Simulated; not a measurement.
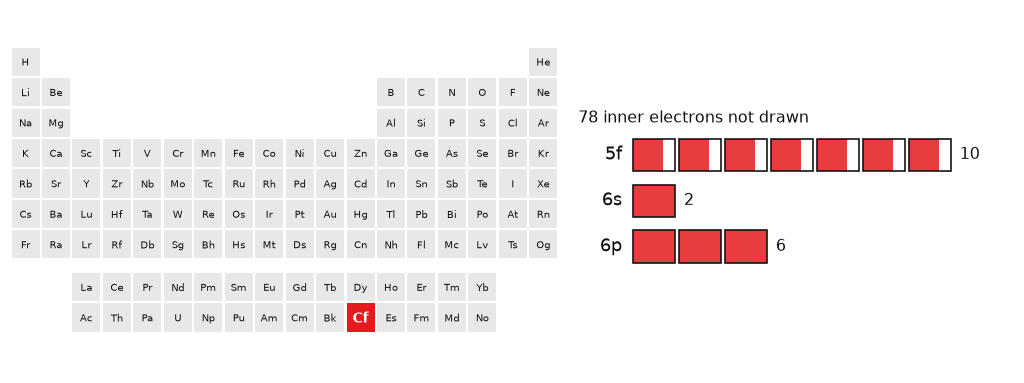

Fig. 1: Left, the place of californium in the periodic table; right, the outer shells as the input fills them: a box for each of the 2l + 1 orbitals, shaded by the share of the shell that is filled, with the electron count at the right.

**Run report: Cf²⁺, atomic calculation**

System: the Cf²⁺ ion in the configuration [Rn] 5f10.
Method: scalar-relativistic Kohn-Sham, PBE, spin-unpolarised, spherical densities, finite nucleus (the in-house radial solver).

Log:
```
1s      1   2.0000       -4979.54923850
2s      1   2.0000        -954.81348838
2p      1   6.0000        -774.75243907
3s      1   2.0000        -246.26628937
3p      1   6.0000        -196.99892971
3d      1  10.0000        -158.26653701
4s      1   2.0000         -65.36338747
4p      1   6.0000         -49.30724519
4d      1  10.0000         -34.55961052
4f      1  14.0000         -19.45573610
5s      1   2.0000         -15.27119450
5p      1   6.0000         -10.16007369
5d      1  10.0000          -5.17128520
5f      1  10.0000          -0.67415302
6s      1   2.0000          -2.58917975
6p      1   6.0000          -1.41326796
Etot -32912.25800405258
Ekin 39783.35311944818
Encl -84259.55773897842
Eh 12093.495119754916
Exc -529.5485042772559
err 1.8865549399576715e-08
it 15
```

Slater integrals of the outer shells (hartree):

```tsv
integral	value
F0(5f,5f)	0.7772
F2(5f,5f)	0.3794
F4(5f,5f)	0.2458
F6(5f,5f)	0.1798
F0(5f,6p)	0.6172
F2(5f,6p)	0.2703
G2(5f,6p)	0.1805
G4(5f,6p)	0.1319
```

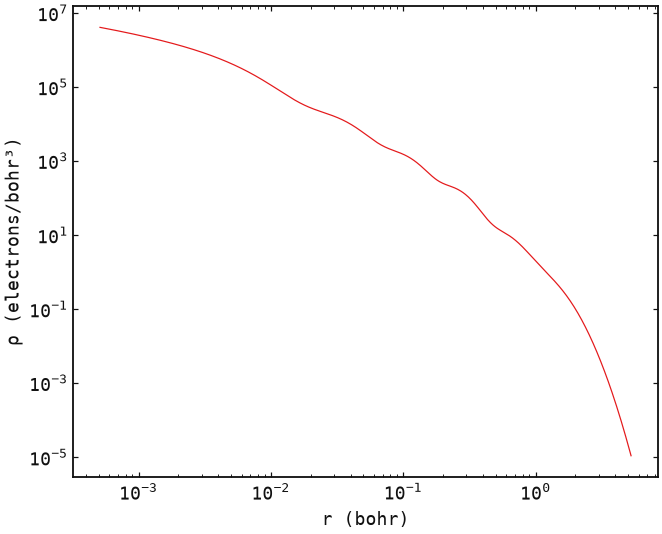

Fig. 2: The electron density ρ(r) on a logarithmic scale. The density falls from 4.0×10⁶ electrons/bohr³ at the inner end (r = 0.00051 bohr) to 0.001 at r = 3.57 bohr, a common measure of the size of an atom or ion. The steps in the slope mark the shells; the radial density has its minima at 0.016, 0.068 and 0.19 bohr.

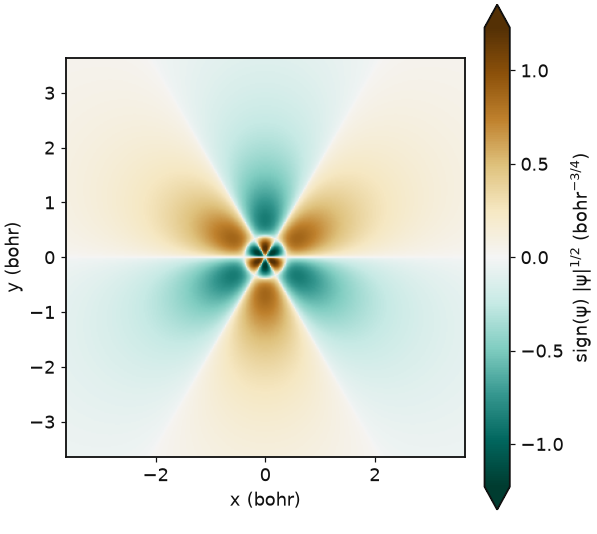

Fig. 3: One occupied orbital is shown. In the xy plane through the nucleus, the colour gives the signed square root of ψ. The radial function comes from the spherical calculation and is multiplied by a real spherical harmonic; the overall sign is chosen so that the largest lobe of P(r) is positive; at the scalar-relativistic level it is the large component. It is 5f(y(3x²−y²)). It has three nodal planes that hold the z axis and 1 radial node, at r = 0.384 bohr. The outermost maximum of P² lies at 0.871 bohr, ⟨r⟩ = 1.18 bohr, 90 % of the charge lies within 1.91 bohr, and the eigenvalue is −18.3 eV, with 10 electrons in the shell.

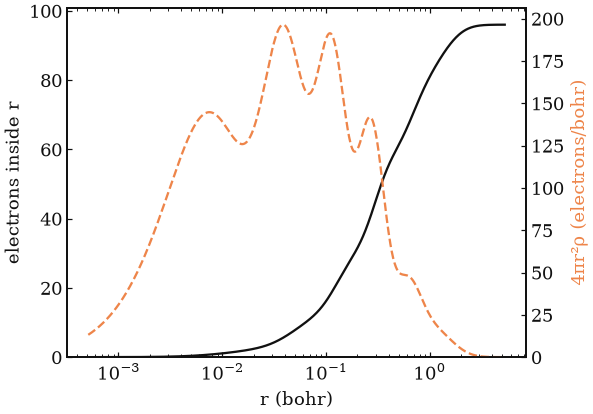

Fig. 4: The number of electrons inside radius r (solid) and the radial density 4πr²ρ (dashed). The count levels off at 96 electrons. Half of them lie within 0.323 bohr, 90 % within 1.27 bohr and 99 % within 2.42 bohr. The radial density has minima at 0.0156, 0.0679 and 0.191 bohr, where the count stands at 1.8, 10.7 and 30.3; these part the shells that the density resolves.

Input:
```
Z 98
configuration [Rn] 5f10
relativity scalar-relativistic
functional pbe,pbe
spin unpolarised
nucleus finite rms 5.8435 fm
c 137.035999084
```

Energies in input and log are in hartree, lengths in bohr (the nuclear radius in fm).

Results in brief:

- outcome: converged
- total energy: −32912.2580 hartree
- kinetic energy: 39783.3531 hartree
- electron–nucleus energy: −84259.5577 hartree
- Hartree energy: 12093.4951 hartree
- exchange–correlation energy: −529.548504 hartree
- radius at density 0.001 e/bohr³: 3.57 bohr
- SCF iterations: 15
- hardware: 1 CPU thread, shared host

Run time: the run behind this took 0.13 s (wall time) on one thread (processor not recorded).
